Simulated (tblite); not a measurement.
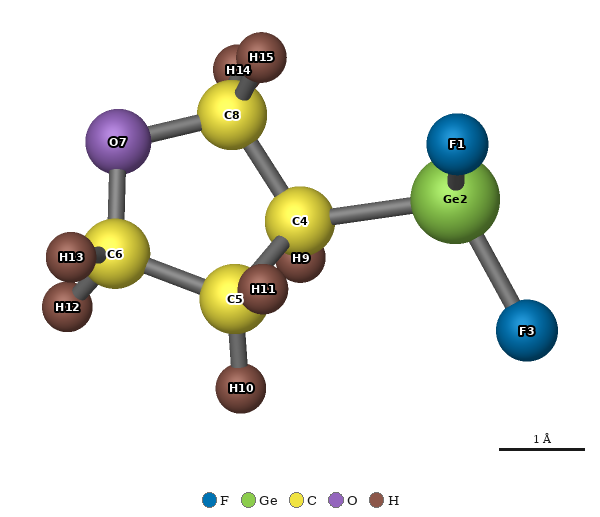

*The input geometry (ball-and-stick view, seen at a tilt; atoms are numbered from 1 in the order of the input). Sticks mark near contacts.*

Geometry relaxation, with input and output: C₄H₇F₂GeO (part 1 of 4)

- system: C₄H₇F₂GeO, multiplicity 2
- method: GFN2-xTB geometry optimisation, gas phase (tblite 0.8.0)

It belongs to a series of runs on one base structure; here: H removed from Ge.

Input file
```
{"job": {"kind": "relax", "xc": "GFN2-xTB", "basis": "xTB"}, "charge": 0, "multiplicity": 2}
F      2.369700     1.670300    -0.832900
Ge     2.277400    -0.055500    -0.569300
F      3.299400    -0.486100     0.818000
C      0.432500    -0.581900    -0.204400
C     -0.149700     0.122400     0.993500
C     -1.627500     0.200700     0.632300
O     -1.785300     0.052000    -0.762300
C     -0.509000    -0.198400    -1.308000
H      0.394500    -1.692200    -0.028900
H      0.019200    -0.437700     1.935000
H      0.262200     1.151300     1.075300
H     -2.179300    -0.616600     1.152100
H     -2.053600     1.176900     0.967400
H     -0.583100    -1.023500    -2.061200
H     -0.171800     0.726400    -1.828400
```

The first line tells a small driver script what to run in tblite; the rest is the geometry in Å.

Run on 1 CPU thread, shared host.

Run as:
```bash
OMP_NUM_THREADS=1 python <driver script> task.json out
```

The program's output
```
step      E/eV     max force
  0    -752.40105    2.973
  1    -752.66525    2.252
  2    -752.84832    1.316
  3    -752.93329    0.724
  4    -752.97306    0.508
  5    -752.99787    0.431
  6    -753.01754    0.375
  7    -753.03015    0.247
  8    -753.03849    0.255
  9    -753.04471    0.202
 10    -753.05000    0.231
 11    -753.05422    0.186
 12    -753.05835    0.167
 13    -753.06287    0.174
 14    -753.06629    0.112
 15    -753.06795    0.098
 16    -753.06889    0.071
 17    -753.06996    0.068
 18    -753.07119    0.090
 19    -753.07275    0.106
 20    -753.07493    0.135
 21    -753.07820    0.150
 22    -753.08235    0.177
 23    -753.08608    0.199
 24    -753.08885    0.170
 25    -753.09131    0.136
 26    -753.09428    0.132
 27    -753.09758    0.141
 28    -753.09972    0.094
 29    -753.10070    0.088
 30    -753.10147    0.083
 31    -753.10260    0.092
 32    -753.10423    0.125
 33    -753.10604    0.123
 34    -753.10765    0.119
 35    -753.10915    0.109
 36    -753.11079    0.101
 37    -753.11266    0.131
 38    -753.11453    0.111
 39    -753.11638    0.142
 40    -753.11851    0.166
 41    -753.12106    0.159
 42    -753.12398    0.139
 43    -753.12689    0.176
 44    -753.12872    0.194
 45    -753.13266    0.197
 46    -753.13662    0.133
 47    -753.14130    0.118
 48    -753.14575    0.159
 49    -753.14882    0.226
 50    -753.15288    0.211
 51    -753.15687    0.186
 52    -753.16488    0.191
 53    -753.16893    0.195
 54    -753.17497    0.246
 55    -753.17887    0.201
 56    -753.18249    0.140
 57    -753.18445    0.072
 58    -753.18509    0.064
 59    -753.18572    0.066
 60    -753.18675    0.095
 61    -753.18777    0.080
 62    -753.18861    0.076
 63    -753.18931    0.078
 64    -753.19017    0.087
 65    -753.19134    0.101
 66    -753.19284    0.086
 67    -753.19459    0.129
 68    -753.19641    0.138
 69    -753.19811    0.116
 70    -753.19953    0.085
 71    -753.20073    0.099
 72    -753.20207    0.132
 73    -753.20447    0.183
 74    -753.20849    0.194
 75    -753.21283    0.171
 76    -753.21768    0.177
 77    -753.22198    0.140
 78    -753.22571    0.142
 79    -753.22817    0.180
 80    -753.22894    0.212
 81    -753.23319    0.138
 82    -753.23531    0.101
 83    -753.24092    0.176
 84    -753.24388    0.150
 85    -753.25011    0.228
 86    -753.25466    0.190
 87    -753.24873    0.372
 88    -753.25994    0.228
 89    -753.26161    0.326
 90    -753.26553    0.122
 91    -753.26816    0.151
 92    -753.27082    0.169
 93    -753.27498    0.118
 94    -753.27694    0.092
 95    -753.27888    0.102
 96    -753.28014    0.100
 97    -753.28109    0.055
 98    -753.28154    0.068
 99    -753.28189    0.035
100    -753.28217    0.038
101    -753.28233    0.035
102    -753.28253    0.034
103    -753.28271    0.033
104    -753.28291    0.035
105    -753.28314    0.040
106    -753.28340    0.052
107    -753.28365    0.044
108    -753.28389    0.036
109    -753.28411    0.038
110    -753.28429    0.030
111    -753.28440    0.023
112    -753.28445    0.013
113    -753.28449    0.013
114    -753.28452    0.012
115    -753.28454    0.012
116    -753.28457    0.014
117    -753.28460    0.015
118    -753.28465    0.015
119    -753.28469    0.015
120    -753.28474    0.013
121    -753.28477    0.012
122    -753.28480    0.013
123    -753.28483    0.016
124    -753.28487    0.015
125    -753.28491    0.010
```

Trajectory as extended XYZ (Å, eV, eV/Å), 54 of the 126 frames kept, from step=0 to step=125
```
15
Properties=species:S:1:pos:R:3:forces:R:3 step=0 energy=-752.40105
F     2.3697    1.6703   -0.8329   -0.1210   1.0890   0.3610
Ge    2.2774   -0.0555   -0.5693    1.9230  -1.1000  -1.9820
F     3.2994   -0.4861    0.8180    0.1450   0.1670   0.8640
C     0.4325   -0.5819   -0.2044   -1.7430  -1.5200   1.1280
C    -0.1497    0.1224    0.9935    0.2990   0.4730   0.7090
C    -1.6275    0.2007    0.6323   -0.9140   0.2280   0.9060
O    -1.7853    0.0520   -0.7623    0.4390  -0.1580   0.2950
C    -0.5090   -0.1984   -1.3080   -0.1790  -0.1060  -1.5140
H     0.3945   -1.6922   -0.0289    0.2270   0.8200  -0.2450
H     0.0192   -0.4377    1.9350   -0.0040   0.4790  -0.4470
H     0.2622    1.1513    1.0753   -0.1230  -0.4970   0.1170
H    -2.1793   -0.6166    1.1521    0.0820   0.3490  -0.2950
H    -2.0536    1.1769    0.9674    0.0650  -0.5470  -0.2880
H    -0.5831   -1.0235   -2.0612   -0.0820   0.6160   0.3110
H    -0.1718    0.7264   -1.8284   -0.0150  -0.2930   0.0800
15
Properties=species:S:1:pos:R:3:forces:R:3 step=2 energy=-752.84832
F     2.3644    1.7116   -0.8169   -0.0920   0.2450   0.2890
Ge    2.3504   -0.1000   -0.6490    0.8620  -0.4000  -0.9100
F     3.3046   -0.4784    0.8529   -0.0510   0.1710   0.3490
C     0.3721   -0.6164   -0.1750   -0.0860   0.4180  -0.2330
C    -0.1504    0.1329    1.0122   -0.3030  -0.0870  -0.1410
C    -1.6449    0.2067    0.6583    0.2660  -0.0550  -0.1250
O    -1.7746    0.0469   -0.7524   -0.2170   0.0290   0.0500
C    -0.5132   -0.2017   -1.3377   -0.0620   0.0470   0.6030
H     0.4011   -1.6779   -0.0348    0.0140  -0.5460   0.0840
H     0.0208   -0.4204    1.9249    0.1010   0.0930   0.2990
H     0.2611    1.1377    1.0800    0.1370   0.0550   0.0410
H    -2.1809   -0.6076    1.1442   -0.2290  -0.0910   0.0800
H    -2.0565    1.1631    0.9585   -0.2990   0.2020   0.0030
H    -0.5888   -1.0072   -2.0589   -0.1820  -0.0850  -0.3350
H    -0.1696    0.7185   -1.8282    0.1410   0.0050  -0.0530
15
Properties=species:S:1:pos:R:3:forces:R:3 step=5 energy=-752.99787
F     2.3538    1.7394   -0.7829   -0.0180  -0.4110   0.1280
Ge    2.4678   -0.1439   -0.7572    0.2780   0.2840   0.1190
F     3.2960   -0.4574    0.8910   -0.2280   0.1380  -0.2150
C     0.3480   -0.6239   -0.1741    0.3000  -0.1010  -0.0520
C    -0.1621    0.1314    1.0158    0.1530  -0.0750  -0.0490
C    -1.6511    0.2098    0.6654   -0.1460   0.0290  -0.0130
O    -1.7888    0.0494   -0.7455   -0.0530   0.0770  -0.0500
C    -0.5255   -0.2036   -1.3245   -0.0470  -0.0520  -0.0750
H     0.4078   -1.7007   -0.0326    0.0790   0.0160   0.0080
H     0.0291   -0.4015    1.9436   -0.0040   0.0690   0.0660
H     0.2714    1.1328    1.0838    0.0300  -0.0580  -0.0760
H    -2.2004   -0.6075    1.1469   -0.0790   0.0520   0.0440
H    -2.0834    1.1692    0.9534   -0.1130   0.0130   0.0140
H    -0.6091   -0.9968   -2.0778   -0.1560   0.0940   0.0150
H    -0.1580    0.7112   -1.8271    0.0020  -0.0750   0.1350
15
Properties=species:S:1:pos:R:3:forces:R:3 step=7 energy=-753.03015
F     2.3491    1.7162   -0.7619    0.0070  -0.2200   0.1130
Ge    2.5239   -0.1361   -0.7817    0.0080   0.0950   0.1030
F     3.2757   -0.4398    0.8865   -0.1400   0.1260  -0.1230
C     0.3648   -0.6302   -0.1809   -0.1970  -0.0830   0.0740
C    -0.1568    0.1245    1.0116    0.0070   0.0120  -0.0100
C    -1.6603    0.2124    0.6643    0.0470   0.0100   0.0720
O    -1.7984    0.0562   -0.7469    0.1620   0.0110   0.0450
C    -0.5323   -0.2079   -1.3204    0.0780  -0.0420  -0.0820
H     0.4161   -1.7094   -0.0309    0.1690   0.1190  -0.0530
H     0.0318   -0.3911    1.9558   -0.0370   0.0630  -0.1410
H     0.2777    1.1281    1.0789   -0.0140  -0.1100  -0.1100
H    -2.2133   -0.6045    1.1518    0.0090   0.1130  -0.0300
H    -2.1011    1.1734    0.9534    0.0440  -0.1070  -0.0050
H    -0.6278   -0.9882   -2.0844   -0.1240   0.0370   0.0460
H    -0.1536    0.7044   -1.8171   -0.0190  -0.0250   0.1010
15
Properties=species:S:1:pos:R:3:forces:R:3 step=9 energy=-753.04471
F     2.3469    1.6909   -0.7429    0.0000   0.0380   0.1270
Ge    2.5528   -0.1275   -0.7891   -0.1230  -0.1460  -0.0670
F     3.2561   -0.4220    0.8773   -0.0490   0.1110   0.0530
C     0.3638   -0.6362   -0.1819   -0.1680   0.0050   0.0290
C    -0.1552    0.1208    1.0076   -0.0900   0.0200  -0.0120
C    -1.6607    0.2141    0.6665    0.0890   0.0000   0.0090
O    -1.7951    0.0609   -0.7450    0.0530   0.0090   0.0420
C    -0.5316   -0.2125   -1.3198    0.0200  -0.0060   0.0380
H     0.4315   -1.7094   -0.0329    0.1690  -0.0190  -0.0400
H     0.0313   -0.3826    1.9550   -0.0070  -0.0240  -0.0700
H     0.2810    1.1204    1.0690    0.0210   0.0040  -0.1100
H    -2.2200   -0.5968    1.1530    0.0260   0.0320  -0.0190
H    -2.1080    1.1705    0.9536    0.0830  -0.0220   0.0150
H    -0.6457   -0.9828   -2.0863   -0.0620  -0.0470  -0.0080
H    -0.1516    0.7003   -1.8061    0.0370   0.0450   0.0130
15
Properties=species:S:1:pos:R:3:forces:R:3 step=12 energy=-753.05835
F     2.3438    1.6720   -0.7049   -0.0090   0.0290   0.0650
Ge    2.5745   -0.1395   -0.8120   -0.1190  -0.0440   0.0080
F     3.2289   -0.3883    0.8775   -0.0340   0.0510   0.0440
C     0.3461   -0.6463   -0.1793    0.1530  -0.0310  -0.0580
C    -0.1608    0.1192    1.0035    0.0750  -0.0280  -0.0130
C    -1.6567    0.2171    0.6701   -0.0840   0.0230  -0.0390
O    -1.7907    0.0684   -0.7400   -0.1340   0.0540  -0.0610
C    -0.5327   -0.2177   -1.3178   -0.0910   0.0130  -0.0040
H     0.4693   -1.7132   -0.0396    0.0680  -0.0600  -0.0030
H     0.0310   -0.3771    1.9488    0.0220  -0.0580   0.0590
H     0.2879    1.1136    1.0445    0.0210   0.0390  -0.0650
H    -2.2244   -0.5870    1.1529    0.0180  -0.0680   0.0210
H    -2.1057    1.1684    0.9564    0.0520   0.1220   0.0500
H    -0.6715   -0.9811   -2.0889    0.0300  -0.0110   0.0140
H    -0.1436    0.6996   -1.7932    0.0330  -0.0320  -0.0180
15
Properties=species:S:1:pos:R:3:forces:R:3 step=14 energy=-753.06629
F     2.3427    1.6646   -0.6810   -0.0220  -0.0040   0.0180
Ge    2.5564   -0.1494   -0.8123   -0.0440   0.0650   0.0510
F     3.2128   -0.3667    0.8795   -0.0370   0.0060   0.0250
C     0.3466   -0.6523   -0.1822    0.0910  -0.0240  -0.0600
C    -0.1592    0.1171    0.9994    0.0890  -0.0510  -0.0370
C    -1.6574    0.2201    0.6683   -0.0310   0.0260   0.0190
O    -1.7960    0.0765   -0.7418   -0.0250   0.0390  -0.0120
C    -0.5385   -0.2190   -1.3171   -0.0360  -0.0190  -0.0280
H     0.4977   -1.7181   -0.0447   -0.0390   0.0120  -0.0080
H     0.0316   -0.3823    1.9460    0.0270   0.0390   0.0050
H     0.2923    1.1139    1.0233   -0.0080  -0.0630   0.0110
H    -2.2216   -0.5870    1.1534    0.0070  -0.0080  -0.0070
H    -2.0939    1.1762    0.9631    0.0240   0.0530   0.0260
H    -0.6807   -0.9842   -2.0871    0.0290   0.0360   0.0130
H    -0.1372    0.6986   -1.7888   -0.0260  -0.1080  -0.0170
15
Properties=species:S:1:pos:R:3:forces:R:3 step=17 energy=-753.06996
F     2.3406    1.6647   -0.6754   -0.0330   0.0530   0.0280
Ge    2.5336   -0.1450   -0.7996    0.0120   0.0150  -0.0030
F     3.2067   -0.3626    0.8825   -0.0340   0.0050   0.0490
C     0.3556   -0.6531   -0.1894   -0.0540  -0.0040   0.0040
C    -0.1529    0.1122    0.9942   -0.0330   0.0020  -0.0020
C    -1.6561    0.2223    0.6681    0.0650  -0.0050   0.0070
O    -1.7979    0.0819   -0.7426    0.0460   0.0060   0.0300
C    -0.5420   -0.2210   -1.3178    0.0150  -0.0230   0.0100
H     0.4998   -1.7188   -0.0475   -0.0460  -0.0200  -0.0240
H     0.0348   -0.3825    1.9440    0.0400   0.0170  -0.0160
H     0.2929    1.1097    1.0189    0.0330  -0.0150   0.0150
H    -2.2180   -0.5877    1.1523   -0.0020   0.0360  -0.0100
H    -2.0845    1.1828    0.9681    0.0330  -0.0260   0.0070
H    -0.6785   -0.9851   -2.0858   -0.0340  -0.0340  -0.0370
H    -0.1386    0.6902   -1.7920   -0.0060  -0.0070  -0.0560
15
Properties=species:S:1:pos:R:3:forces:R:3 step=19 energy=-753.07275
F     2.3336    1.6680   -0.6614   -0.0390   0.0540   0.0150
Ge    2.5272   -0.1400   -0.7964    0.0430   0.0200   0.0300
F     3.1928   -0.3535    0.8918   -0.0410  -0.0040   0.0210
C     0.3564   -0.6575   -0.1956   -0.0540  -0.0200   0.0440
C    -0.1490    0.1069    0.9887   -0.0110   0.0450   0.0500
C    -1.6499    0.2250    0.6706    0.0130  -0.0150  -0.0290
O    -1.7950    0.0890   -0.7396    0.0030  -0.0040  -0.0270
C    -0.5448   -0.2266   -1.3186    0.0120   0.0050  -0.0300
H     0.4996   -1.7220   -0.0531   -0.0300  -0.0610  -0.0240
H     0.0427   -0.3773    1.9411    0.0420  -0.0700   0.0220
H     0.2980    1.1011    1.0149    0.0730   0.0750  -0.0160
H    -2.2171   -0.5828    1.1505   -0.0040   0.0110   0.0220
H    -2.0747    1.1861    0.9734    0.0400  -0.0190   0.0080
H    -0.6842   -0.9869   -2.0893   -0.0690  -0.0790  -0.0160
H    -0.1399    0.6785   -1.7988    0.0240   0.0640  -0.0710
15
Properties=species:S:1:pos:R:3:forces:R:3 step=21 energy=-753.07820
F     2.3151    1.6801   -0.6294   -0.0430   0.0120  -0.0190
Ge    2.5196   -0.1286   -0.7890    0.0740   0.0730   0.0940
F     3.1593   -0.3341    0.9140   -0.0470  -0.0270  -0.0210
C     0.3518   -0.6694   -0.2043    0.0130  -0.0410   0.0320
C    -0.1408    0.0997    0.9821    0.0970   0.0480   0.0620
C    -1.6368    0.2297    0.6737   -0.0820  -0.0020  -0.0420
O    -1.7889    0.1038   -0.7360   -0.0500  -0.0030  -0.0960
C    -0.5499   -0.2375   -1.3242   -0.0050   0.0490  -0.0930
H     0.4978   -1.7343   -0.0672   -0.0240  -0.0520  -0.0040
H     0.0628   -0.3728    1.9367    0.0130  -0.1450   0.0370
H     0.3155    1.0896    1.0041    0.0720   0.1070  -0.0530
H    -2.2156   -0.5717    1.1486    0.0100  -0.0350   0.0510
H    -2.0506    1.1916    0.9850    0.0170   0.0240  -0.0020
H    -0.7035   -0.9972   -2.0969   -0.0810  -0.0600   0.0900
H    -0.1402    0.6591   -1.8190    0.0360   0.0550  -0.0360
15
Properties=species:S:1:pos:R:3:forces:R:3 step=24 energy=-753.08885
F     2.2746    1.7092   -0.5809   -0.0380   0.0140  -0.0280
Ge    2.5095   -0.0947   -0.7577    0.0590   0.0270   0.0110
F     3.0967   -0.3094    0.9546   -0.0080  -0.0340   0.0440
C     0.3464   -0.6911   -0.2195    0.0340   0.0210  -0.0530
C    -0.1160    0.0913    0.9749    0.0290  -0.0300  -0.0610
C    -1.6167    0.2375    0.6742    0.0080   0.0260   0.0110
O    -1.7803    0.1291   -0.7386   -0.0070   0.0230   0.0190
C    -0.5578   -0.2513   -1.3418   -0.0120   0.0300   0.0300
H     0.4809   -1.7615   -0.0926   -0.0060   0.0600   0.0190
H     0.1013   -0.3831    1.9302   -0.0570  -0.0780  -0.0930
H     0.3549    1.0799    0.9833   -0.0210  -0.0480  -0.0440
H    -2.2092   -0.5555    1.1504    0.0760  -0.0230   0.0010
H    -2.0047    1.2036    1.0040   -0.0340   0.0330  -0.0560
H    -0.7453   -1.0250   -2.0981   -0.0360   0.0170   0.1650
H    -0.1387    0.6290   -1.8642    0.0140  -0.0390   0.0360
```

The GFN2-xTB geometry optimisation behind this (15 atoms in its input) took 0.74 s (wall time) on one thread of Arm Neoverse V2, with a peak memory of 0.18 GiB. The machine was shared with other jobs.
